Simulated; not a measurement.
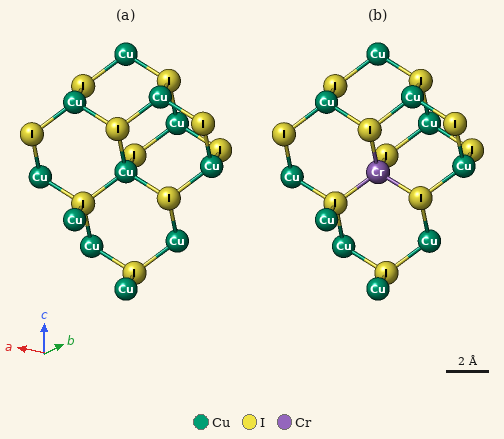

Left: perfect CuI. Right: the same region with one point defect, after relaxing the atoms in a supercell of 64 sites. The picture is a ball-and-stick view of the atoms within 6.0 Å of one point, in a slice 5.0 Å thick across the line of sight, seen from a free direction.

The calculation used DFT, PBEsol, PAW, plane waves. Settings: plane-wave cutoff 420 eV; k-point mesh 1 × 1 × 1; mesh shifted by (0.25, 0.25, 0.25); no spin polarisation. Fermi-Dirac smearing of 0.01 eV. A uniform background neutralises the charged cell. The axes drawn are those of the host's conventional cell.

### What kind of defect was made?

A copper atom is replaced by chromium.

The charge state of the cell is +1.

### How does the lattice respond?

In the host the Cu atom has 4 I at 2.57 Å; the Cr atom ends with 4 I at 2.54 to 2.55 Å. Of the host's atoms, an iodine atom moves furthest from its site, by 0.05 Å.

Limits of the set-up: an element that often carries a moment was run without spin polarisation; the cell is charged, on a uniform background, and energies carry no finite-size correction.

Run time: the PBEsol relaxation behind this (64 atoms in its input) took 8.8 s of wall time on one NVIDIA GB200 GPU, with 8 threads of Arm Neoverse V2. The machine was shared, so the time is rough. The program was a development build.
